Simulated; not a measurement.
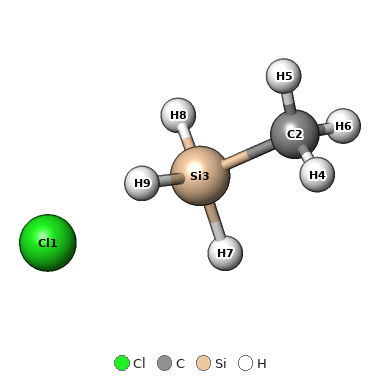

The system is the pair Cl···CH₆Si, charge −1; the picture shows the reference structure. The turn is about an axis along (0.03, −0.92, −0.38) in the frame of the relaxed pair, normal to the line between the partners. The first coordinate is: distance Si3···Cl1; the second: turn of Cl1 about Si3. The scan uses an 11 × 11 grid. Energies: eV, counted from the ion and the molecule far apart, frozen as in the relaxed pair, each in its own basis (no counterpoise correction). Energies and slopes of some neighbouring points disagree (a jump in structure or state, or too coarse a mesh). These are results of an electronic-structure code, RKS B3LYP-D4/def2-SVPD, not measurements.

Its coordinates:

```tsv
atom	x (Å)	y (Å)	z (Å)
Cl	-0.3575	1.3587	-3.3449
C	0.1388	-0.5273	1.2983
Si	-0.0515	0.1957	-0.4819
H	-0.8008	-0.9870	1.6489
H	0.4149	0.2563	2.0243
H	0.9215	-1.3040	1.3362
H	-0.4192	-0.9723	-1.3229
H	1.2824	0.7682	-0.7980
H	-1.1284	1.2117	-0.3601
```

Range: distance Si3···Cl1 from 2.608 to 4.008 Å; turn of Cl1 about Si3 from −120 to 120°.

Predict the map.

The lowest grid point is at distance Si3···Cl1 = 3.139 Å, turn of Cl1 about Si3 = 0°, −0.39 eV from the ion and the molecule far apart, frozen as in the relaxed pair, each in its own basis (no counterpoise correction). Some other grid points that lie below all their computed neighbours, which need not make them true minima: distance Si3···Cl1 = 3.633 Å, turn of Cl1 about Si3 = −96° (0.12 eV higher). The highest grid point, distance Si3···Cl1 = 2.608 Å, turn of Cl1 about Si3 = 72°, lies 4.17 eV above the lowest.

| turn of Cl1 about Si3 ↓, distance Si3···Cl1 → | 2.608 | 2.664 | 2.756 | 2.868 | 2.997 | 3.139 | 3.293 | 3.458 | 3.633 | 3.816 | 4.008 |
| --- | --- | --- | --- | --- | --- | --- | --- | --- | --- | --- | --- |
| 120 | 2.33 | 2.00 | 1.54 | 1.08 | 0.68 | 0.36 | 0.12 | −0.04 | −0.14 | −0.20 | −0.22 |
| 96 | 2.35 | 1.97 | 1.44 | 0.94 | 0.54 | 0.23 | 0.03 | −0.10 | −0.17 | −0.20 | −0.20 |
| 72 | 3.79 | 3.15 | 2.32 | 1.58 | 0.98 | 0.53 | 0.22 | 0.03 | −0.09 | −0.14 | −0.16 |
| 48 | 2.17 | 1.83 | 1.36 | 0.91 | 0.55 | 0.27 | 0.07 | −0.05 | −0.12 | −0.15 | −0.16 |
| 24 | 0.38 | 0.26 | 0.11 | −0.03 | −0.14 | −0.21 | −0.24 | −0.25 | −0.25 | −0.23 | −0.21 |
| 0 | −0.18 | −0.23 | −0.30 | −0.35 | −0.38 | −0.39 | −0.37 | −0.35 | −0.31 | −0.28 | −0.24 |
| −24 | 0.21 | 0.12 | −0.01 | −0.12 | −0.20 | −0.25 | −0.27 | −0.27 | −0.26 | −0.24 | −0.21 |
| −48 | 0.95 | 0.77 | 0.52 | 0.30 | 0.11 | −0.02 | −0.11 | −0.16 | −0.18 | −0.18 | −0.17 |
| −72 | 1.09 | 0.89 | 0.62 | 0.36 | 0.15 | 0.00 | −0.10 | −0.16 | −0.19 | −0.19 | −0.18 |
| −96 | 0.65 | 0.49 | 0.28 | 0.09 | −0.07 | −0.17 | −0.24 | −0.27 | −0.27 | −0.26 | −0.24 |
| −120 | 2.36 | 2.06 | 1.61 | 1.16 | 0.74 | 0.40 | 0.13 | −0.06 | −0.18 | −0.24 | −0.27 |

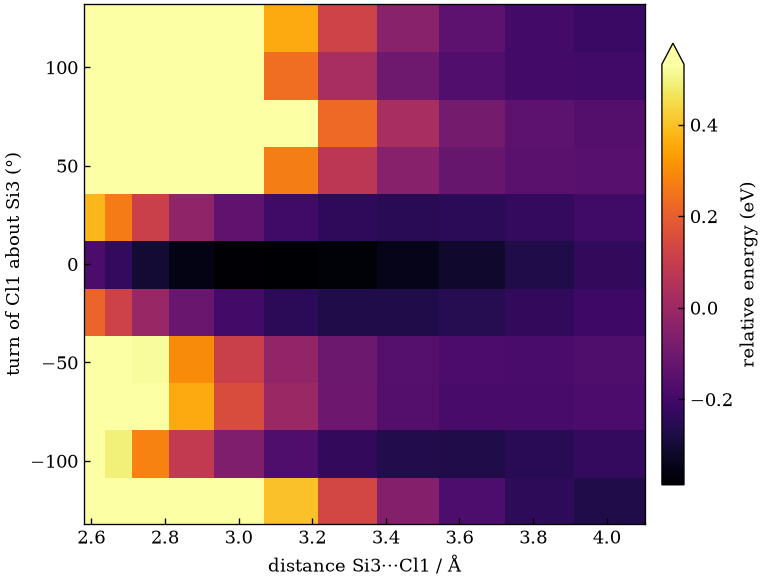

The picture shows one coloured cell a grid point, one colour for all values above the top of the scale.

Each point was launched as `dft run input.yaml --threads 1 --pin off --max-ram 2560MiB --backend cpu --events-out ev --progress --plain --runs-dir out`. The whole map (121 points run) took 11 min on 1 thread of Arm Neoverse V1, on a shared host.
